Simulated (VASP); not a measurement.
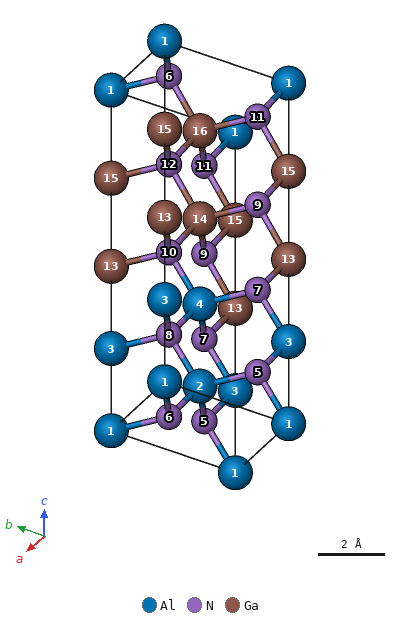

*The starting structure (ball-and-stick view of the cell of the calculation, seen at an oblique angle; atoms are numbered from 1 in the order of the input). An atom can appear more than once, as a periodic image.*

**AlGaN$_{2}$: geometry relaxation (part 1 of 5)**

- system: AlGaN$_{2}$ (interface cell, 16 atoms in the cell)
- method: Kohn-Sham DFT of a periodic cell, LDA, VASP PAW LDA potentials, recommended, no spin polarisation (VASP 6.6.1)

**INCAR**
```
ALGO     = Normal         # electronic algorithm
EDIFF    = 1E-6           # SCF threshold, eV
EDIFFG   = -0.02          # ionic threshold
ENCUT    = 220            # plane-wave cutoff, eV
IBRION   = 2              # ionic algorithm
ISIF     = 3              # what is computed and relaxed
ISMEAR   = 0              # smearing method
KPAR     = 2            
LASPH    = True           # aspherical terms in the spheres
LATTICE_CONSTRAINTS= .FALSE. .FALSE. .TRUE.
LCHARG   = False          # write CHGCAR
LREAL    = False          # projectors in reciprocal space
LWAVE    = False          # write WAVECAR
NELM     = 60             # most SCF steps
NSW      = 60             # ionic steps
PREC     = Accurate       # precision mode
SIGMA    = 0.05           # smearing width, eV
```

**KPOINTS**
```
k-points
0
Gamma
  3 2 1
```

**POSCAR**
```
AlGaN2
1.0
    3.1377822191      0.0000000000      0.0000000000
    0.0000000000      4.4374941700      0.0000000000
    0.0000000000      0.0000000000     12.5551936599
Al N Ga
4 8 4
Direct
    0.0000000000      0.0000000000      0.0000000000
    0.5000000000      0.5000000000      0.1206938675
    0.0000000000      0.0000000000      0.2413877350
    0.5000000000      0.5000000000      0.3620816025
    0.0000000000      0.2500000000      0.1206938675
    0.5000000000      0.7500000000      0.0000000000
    0.0000000000      0.2500000000      0.3620816025
    0.5000000000      0.7500000000      0.2413877350
    0.0000000000      0.2500000000      0.6120816025
    0.5000000000      0.7500000000      0.4827754699
    0.0000000000      0.2500000000      0.8706938675
    0.5000000000      0.7500000000      0.7413877350
    0.0000000000      0.0000000000      0.4827754699
    0.5000000000      0.5000000000      0.6120816025
    0.0000000000      0.0000000000      0.7413877350
    0.5000000000      0.5000000000      0.8706938675
```

Run on 8 threads of Intel Xeon (Granite Rapids), 160 GiB of memory available, shared host.

Command:
```bash
cat potpaw_LDA.64/Al/POTCAR potpaw_LDA.64/N/POTCAR potpaw_LDA.64/Ga_d/POTCAR > POTCAR
mpirun -np 8 vasp_std > vasp.out
```

**OSZICAR**
```
N       E                     dE             d eps       ncg     rms          rms(c)
DAV:   1     0.797943793564E+03    0.79794E+03   -0.27107E+04   520   0.131E+03
DAV:   2     0.704863571624E+01   -0.79090E+03   -0.75262E+03   608   0.400E+02
DAV:   3    -0.122346390639E+03   -0.12940E+03   -0.12676E+03   600   0.141E+02
DAV:   4    -0.130149796992E+03   -0.78034E+01   -0.77468E+01   728   0.373E+01
DAV:   5    -0.130265859652E+03   -0.11606E+00   -0.11561E+00   592   0.472E+00    0.221E+01
DAV:   6    -0.119799669508E+03    0.10466E+02   -0.27996E+01   816   0.400E+01    0.113E+01
DAV:   7    -0.119214993810E+03    0.58468E+00   -0.44098E+00   624   0.970E+00    0.590E+00
DAV:   8    -0.119016059757E+03    0.19893E+00   -0.10524E+00   672   0.926E+00    0.815E-01
DAV:   9    -0.118990315169E+03    0.25745E-01   -0.15881E-01   808   0.507E+00    0.378E-01
DAV:  10    -0.118991932590E+03   -0.16174E-02   -0.26136E-02   608   0.832E-01    0.198E-01
DAV:  11    -0.118992001914E+03   -0.69323E-04   -0.32196E-03   688   0.620E-01    0.719E-02
DAV:  12    -0.118991949208E+03    0.52706E-04   -0.50636E-04   704   0.444E-01    0.308E-02
DAV:  13    -0.118991967266E+03   -0.18058E-04   -0.20508E-04   648   0.117E-01    0.145E-02
DAV:  14    -0.118991970752E+03   -0.34862E-05   -0.48952E-05   624   0.506E-02    0.929E-03
DAV:  15    -0.118991970559E+03    0.19349E-06   -0.69224E-06   544   0.365E-02
   1 F= -.11899197E+03 E0= -.11899197E+03  d E =-.118992E+03
       N       E                     dE             d eps       ncg     rms          rms(c)
DAV:   1    -0.170299471519E+03   -0.51308E+02   -0.17480E+03   784   0.325E+02    0.643E+01
DAV:   2    -0.119243849816E+03    0.51056E+02   -0.26842E+02   736   0.342E+02    0.292E+01
DAV:   3    -0.107156685488E+03    0.12087E+02   -0.84741E+01   656   0.699E+01    0.143E+01
DAV:   4    -0.103230247023E+03    0.39264E+01   -0.10142E+01   760   0.459E+01    0.429E+00
DAV:   5    -0.103343287658E+03   -0.11304E+00   -0.26715E+00   640   0.212E+01    0.242E+00
DAV:   6    -0.103393662364E+03   -0.50375E-01   -0.91802E-01   624   0.114E+01    0.108E+00
DAV:   7    -0.103401090367E+03   -0.74280E-02   -0.17492E-01   656   0.726E+00    0.310E-01
DAV:   8    -0.103403568734E+03   -0.24784E-02   -0.55906E-02   720   0.383E+00    0.215E-01
DAV:   9    -0.103404853989E+03   -0.12853E-02   -0.19391E-02   640   0.133E+00    0.136E-01
DAV:  10    -0.103405037479E+03   -0.18349E-03   -0.37891E-03   728   0.952E-01    0.416E-02
DAV:  11    -0.103405062756E+03   -0.25277E-04   -0.85604E-04   704   0.488E-01    0.220E-02
DAV:  12    -0.103405101149E+03   -0.38393E-04   -0.42415E-04   720   0.972E-02    0.128E-02
DAV:  13    -0.103405097025E+03    0.41238E-05   -0.36503E-06   480   0.112E-01    0.607E-03
DAV:  14    -0.103405095919E+03    0.11063E-05   -0.56546E-06   536   0.100E-01    0.174E-03
DAV:  15    -0.103405096414E+03   -0.49512E-06   -0.57025E-06   576   0.328E-02
   2 F= -.10340510E+03 E0= -.10340189E+03  d E =0.155869E+02
       N       E                     dE             d eps       ncg     rms          rms(c)
DAV:   1    -0.159102751876E+03   -0.55698E+02   -0.11544E+03   672   0.434E+02    0.391E+01
DAV:   2    -0.138556570989E+03    0.20546E+02   -0.22592E+02   624   0.108E+02    0.215E+01
DAV:   3    -0.123845402286E+03    0.14711E+02   -0.31829E+01   744   0.442E+01    0.545E+00
DAV:   4    -0.123462800860E+03    0.38260E+00   -0.92646E+00   584   0.156E+01    0.290E+00
DAV:   5    -0.123227512791E+03    0.23529E+00   -0.10930E+00   816   0.762E+00    0.118E+00
DAV:   6    -0.123223775508E+03    0.37373E-02   -0.29317E-01   616   0.651E+00    0.988E-01
DAV:   7    -0.123223751692E+03    0.23816E-04   -0.53936E-02   696   0.222E+00    0.500E-01
DAV:   8    -0.123222355569E+03    0.13961E-02   -0.98006E-03   784   0.266E+00    0.113E-01
DAV:   9    -0.123222478328E+03   -0.12276E-03   -0.50124E-03   872   0.967E-01    0.885E-02
DAV:  10    -0.123222493977E+03   -0.15649E-04   -0.98619E-04   736   0.271E-01    0.611E-02
DAV:  11    -0.123222473686E+03    0.20291E-04   -0.17655E-04   960   0.171E-01    0.129E-02
DAV:  12    -0.123222481705E+03   -0.80189E-05   -0.11526E-04   608   0.734E-02    0.142E-02
DAV:  13    -0.123222482884E+03   -0.11791E-05   -0.19540E-05   584   0.237E-02    0.129E-02
DAV:  14    -0.123222479536E+03    0.33482E-05   -0.11623E-05   520   0.162E-01    0.642E-03
DAV:  15    -0.123222480520E+03   -0.98461E-06   -0.10318E-05   768   0.725E-02    0.524E-03
DAV:  16    -0.123222480505E+03    0.15612E-07   -0.21601E-06   440   0.128E-02
   3 F= -.12322248E+03 E0= -.12322248E+03  d E =-.423051E+01
       N       E                     dE             d eps       ncg     rms          rms(c)
DAV:   1    -0.123574149091E+03   -0.35167E+00   -0.49544E+00   744   0.207E+01    0.286E+00
DAV:   2    -0.123446318977E+03    0.12783E+00   -0.73091E-01   704   0.998E+00    0.145E+00
DAV:   3    -0.123386742709E+03    0.59576E-01   -0.91070E-02   784   0.312E+00    0.378E-01
DAV:   4    -0.123384984177E+03    0.17585E-02   -0.38517E-02   576   0.105E+00    0.123E-01
DAV:   5    -0.123384925735E+03    0.58441E-04   -0.33308E-03   720   0.534E-01    0.694E-02
DAV:   6    -0.123384896255E+03    0.29480E-04   -0.54112E-04   672   0.442E-01    0.377E-02
DAV:   7    -0.123384893543E+03    0.27120E-05   -0.15696E-04   648   0.142E-01    0.194E-02
DAV:   8    -0.123384896897E+03   -0.33537E-05   -0.62189E-05   736   0.795E-02    0.751E-03
DAV:   9    -0.123384897086E+03   -0.18936E-06   -0.12538E-05   576   0.534E-02    0.351E-03
DAV:  10    -0.123384897310E+03   -0.22397E-06   -0.35855E-06   432   0.178E-02
   4 F= -.12338490E+03 E0= -.12338490E+03  d E =-.439293E+01
       N       E                     dE             d eps       ncg     rms          rms(c)
DAV:   1    -0.123410651410E+03   -0.25754E-01   -0.44897E-01   760   0.633E+00    0.857E-01
DAV:   2    -0.123398994922E+03    0.11656E-01   -0.64876E-02   720   0.303E+00    0.436E-01
DAV:   3    -0.123393609119E+03    0.53858E-02   -0.81061E-03   808   0.970E-01    0.113E-01
DAV:   4    -0.123393453787E+03    0.15533E-03   -0.35283E-03   592   0.306E-01    0.404E-02
DAV:   5    -0.123393445411E+03    0.83762E-05   -0.26096E-04   696   0.137E-01    0.242E-02
DAV:   6    -0.123393441673E+03    0.37386E-05   -0.45227E-05   680   0.126E-01    0.116E-02
DAV:   7    -0.123393440968E+03    0.70484E-06   -0.12226E-05   576   0.527E-02    0.522E-03
DAV:   8    -0.123393441406E+03   -0.43792E-06   -0.65572E-06   544   0.205E-02
   5 F= -.12339344E+03 E0= -.12339344E+03  d E =-.440147E+01
       N       E                     dE             d eps       ncg     rms          rms(c)
DAV:   1    -0.123207860550E+03    0.18558E+00   -0.23996E+02   528   0.701E+01    0.581E+00
DAV:   2    -0.123906982994E+03   -0.69912E+00   -0.11419E+01   632   0.187E+01    0.247E+00
DAV:   3    -0.123864202652E+03    0.42780E-01   -0.68838E-01   768   0.556E+00    0.179E+00
DAV:   4    -0.123817285167E+03    0.46917E-01   -0.13542E-01   848   0.645E+00    0.407E-01
DAV:   5    -0.123822159018E+03   -0.48739E-02   -0.92072E-02   648   0.270E+00    0.313E-01
DAV:   6    -0.123822231497E+03   -0.72479E-04   -0.14696E-02   696   0.732E-01    0.158E-01
DAV:   7    -0.123822083103E+03    0.14839E-03   -0.12889E-03   680   0.551E-01    0.590E-02
DAV:   8    -0.123822046733E+03    0.36371E-04   -0.53008E-04   720   0.229E-01    0.202E-02
DAV:   9    -0.123822056024E+03   -0.92912E-05   -0.19180E-04   704   0.164E-01    0.129E-02
DAV:  10    -0.123822056393E+03   -0.36900E-06   -0.32643E-05   680   0.825E-02    0.771E-03
DAV:  11    -0.123822056424E+03   -0.30870E-07   -0.10103E-05   560   0.238E-02    0.465E-03
DAV:  12    -0.123822055938E+03    0.48586E-06   -0.17029E-06   432   0.409E-02
   6 F= -.12382206E+03 E0= -.12382206E+03  d E =-.428615E+00
       N       E                     dE             d eps       ncg     rms          rms(c)
DAV:   1    -0.123919807086E+03   -0.97751E-01   -0.31227E+01   520   0.270E+01    0.178E+00
DAV:   2    -0.124009750314E+03   -0.89943E-01   -0.15243E+00   600   0.959E+00    0.809E-01
DAV:   3    -0.124010578524E+03   -0.82821E-03   -0.17908E-01   680   0.268E+00    0.410E-01
DAV:   4    -0.124007196474E+03    0.33821E-02   -0.18183E-02   736   0.196E+00    0.138E-01
DAV:   5    -0.124007242579E+03   -0.46105E-04   -0.63097E-03   752   0.816E-01    0.938E-02
DAV:   6    -0.124007297154E+03   -0.54575E-04   -0.14717E-03   624   0.257E-01    0.663E-02
DAV:   7    -0.124007273134E+03    0.24020E-04   -0.13137E-04   752   0.242E-01    0.273E-02
DAV:   8    -0.124007265144E+03    0.79899E-05   -0.38773E-05   816   0.148E-01    0.108E-02
DAV:   9    -0.124007265904E+03   -0.76023E-06   -0.26027E-05   912   0.744E-02    0.618E-03
DAV:  10    -0.124007266672E+03   -0.76748E-06   -0.10327E-05   568   0.283E-02    0.560E-03
DAV:  11    -0.124007266545E+03    0.12651E-06   -0.13091E-06   368   0.261E-02
   7 F= -.12400727E+03 E0= -.12400727E+03  d E =-.613825E+00
       N       E                     dE             d eps       ncg     rms          rms(c)
DAV:   1    -0.124018368450E+03   -0.11102E-01   -0.11937E+01   568   0.165E+01    0.120E+00
DAV:   2    -0.124044694589E+03   -0.26326E-01   -0.53191E-01   616   0.503E+00    0.547E-01
DAV:   3    -0.124040952046E+03    0.37425E-02   -0.47340E-02   672   0.152E+00    0.267E-01
DAV:   4    -0.124039266668E+03    0.16854E-02   -0.80843E-03   768   0.129E+00    0.679E-02
DAV:   5    -0.124039455560E+03   -0.18889E-03   -0.30485E-03   600   0.487E-01    0.558E-02
DAV:   6    -0.124039443896E+03    0.11664E-04   -0.40481E-04   728   0.220E-01    0.358E-02
DAV:   7    -0.124039427318E+03    0.16578E-04   -0.10151E-04   848   0.191E-01    0.110E-02
DAV:   8    -0.124039427568E+03   -0.24986E-06   -0.47273E-05   704   0.782E-02    0.752E-03
DAV:   9    -0.124039429104E+03   -0.15353E-05   -0.26754E-05   704   0.463E-02    0.462E-03
DAV:  10    -0.124039429049E+03    0.54524E-07   -0.35321E-06   480   0.310E-02
   8 F= -.12403943E+03 E0= -.12403943E+03  d E =-.321625E-01
       N       E                     dE             d eps       ncg     rms          rms(c)
DAV:   1    -0.124040995072E+03   -0.15660E-02   -0.53362E-01   568   0.355E+00    0.247E-01
DAV:   2    -0.124042160814E+03   -0.11657E-02   -0.23335E-02   616   0.107E+00    0.115E-01
DAV:   3    -0.124041969191E+03    0.19162E-03   -0.20761E-03   680   0.302E-01    0.520E-02
DAV:   4    -0.124041907872E+03    0.61319E-04   -0.32178E-04   784   0.203E-01    0.142E-02
DAV:   5    -0.124041915045E+03   -0.71725E-05   -0.13005E-04   584   0.761E-02    0.110E-02
DAV:   6    -0.124041913275E+03    0.17696E-05   -0.86642E-06   664   0.661E-02    0.570E-03
DAV:   7    -0.124041912748E+03    0.52662E-06   -0.25311E-06   496   0.181E-02
   9 F= -.12404191E+03 E0= -.12404191E+03  d E =-.346462E-01
       N       E                     dE             d eps       ncg     rms          rms(c)
DAV:   1    -0.124050550618E+03   -0.86373E-02   -0.22543E+00   536   0.687E+00    0.347E-01
DAV:   2    -0.124056798390E+03   -0.62478E-02   -0.79105E-02   696   0.176E+00    0.173E-01
DAV:   3    -0.124056599013E+03    0.19938E-03   -0.56281E-03   736   0.565E-01    0.936E-02
DAV:   4    -0.124056457585E+03    0.14143E-03   -0.11160E-03   792   0.434E-01    0.324E-02
DAV:   5    -0.124056466520E+03   -0.89351E-05   -0.40909E-04   640   0.185E-01    0.265E-02
DAV:   6    -0.124056464490E+03    0.20296E-05   -0.10307E-04   720   0.842E-02    0.130E-02
DAV:   7    -0.124056463679E+03    0.81181E-06   -0.15985E-05   624   0.566E-02    0.669E-03
DAV:   8    -0.124056462614E+03    0.10649E-05   -0.41363E-06   584   0.431E-02    0.206E-03
DAV:   9    -0.124056463094E+03   -0.48063E-06   -0.59163E-06   544   0.190E-02
  10 F= -.12405646E+03 E0= -.12405646E+03  d E =-.145503E-01
       N       E                     dE             d eps       ncg     rms          rms(c)
DAV:   1    -0.124056824310E+03   -0.36170E-03   -0.49082E-01   536   0.321E+00    0.160E-01
DAV:   2    -0.124058155826E+03   -0.13315E-02   -0.16914E-02   688   0.818E-01    0.807E-02
DAV:   3    -0.124058111372E+03    0.44453E-04   -0.12371E-03   696   0.265E-01    0.432E-02
DAV:   4    -0.124058081258E+03    0.30114E-04   -0.24979E-04   760   0.213E-01    0.149E-02
DAV:   5    -0.124058083514E+03   -0.22565E-05   -0.94031E-05   616   0.931E-02    0.124E-02
DAV:   6    -0.124058083573E+03   -0.58631E-07   -0.27713E-05   720   0.423E-02    0.659E-03
DAV:   7    -0.124058083336E+03    0.23659E-06   -0.35553E-06   488   0.354E-02
  11 F= -.12405808E+03 E0= -.12405808E+03  d E =-.161706E-01
       N       E                     dE             d eps       ncg     rms          rms(c)
DAV:   1    -0.124062436257E+03   -0.43527E-02   -0.25810E+00   544   0.746E+00    0.501E-01
DAV:   2    -0.124067746715E+03   -0.53105E-02   -0.95336E-02   632   0.222E+00    0.237E-01
DAV:   3    -0.124066910047E+03    0.83667E-03   -0.79293E-03   664   0.699E-01    0.105E-01
DAV:   4    -0.124066764523E+03    0.14552E-03   -0.22763E-03   864   0.645E-01    0.427E-02
DAV:   5    -0.124066797454E+03   -0.32931E-04   -0.79816E-04   584   0.219E-01    0.405E-02
DAV:   6    -0.124066792187E+03    0.52666E-05   -0.13681E-04   712   0.762E-02    0.207E-02
DAV:   7    -0.124066789594E+03    0.25929E-05   -0.11083E-05   584   0.760E-02    0.107E-02
DAV:   8    -0.124066788202E+03    0.13927E-05   -0.58148E-06   608   0.270E-02    0.213E-03
DAV:   9    -0.124066788150E+03    0.51379E-07   -0.12626E-06   352   0.210E-02
  12 F= -.12406679E+03 E0= -.12406679E+03  d E =-.870481E-02
       N       E                     dE             d eps       ncg     rms          rms(c)
DAV:   1    -0.124066885906E+03   -0.97705E-04   -0.20282E-01   536   0.208E+00    0.141E-01
DAV:   2    -0.124067287703E+03   -0.40180E-03   -0.73449E-03   632   0.607E-01    0.661E-02
DAV:   3    -0.124067218967E+03    0.68737E-04   -0.58869E-04   664   0.192E-01    0.290E-02
DAV:   4    -0.124067208088E+03    0.10879E-04   -0.17754E-04   888   0.176E-01    0.120E-02
DAV:   5    -0.124067210690E+03   -0.26020E-05   -0.61145E-05   616   0.587E-02    0.112E-02
DAV:   6    -0.124067210102E+03    0.58825E-06   -0.94038E-06   648   0.205E-02
  13 F= -.12406721E+03 E0= -.12406721E+03  d E =-.912677E-02
       N       E                     dE             d eps       ncg     rms          rms(c)
DAV:   1    -0.124068278762E+03   -0.10681E-02   -0.21919E-01   568   0.236E+00    0.202E-01
DAV:   2    -0.124068491171E+03   -0.21241E-03   -0.11121E-02   608   0.886E-01    0.969E-02
DAV:   3    -0.124068305122E+03    0.18605E-03   -0.12638E-03   736   0.251E-01    0.376E-02
DAV:   4    -0.124068272744E+03    0.32378E-04   -0.17663E-04   728   0.206E-01    0.108E-02
DAV:   5    -0.124068276223E+03   -0.34787E-05   -0.68146E-05   664   0.776E-02    0.773E-03
DAV:   6    -0.124068276599E+03   -0.37558E-06   -0.13430E-05   568   0.447E-02    0.472E-03
DAV:   7    -0.124068276509E+03    0.90044E-07   -0.30061E-06   416   0.313E-02
```

Time and hardware: the LDA cell relaxation behind this (16 atoms in its input) took 22 s (wall time) on 8 MPI ranks of Intel Xeon 6975P-C (Granite Rapids). The machine was shared with other jobs.
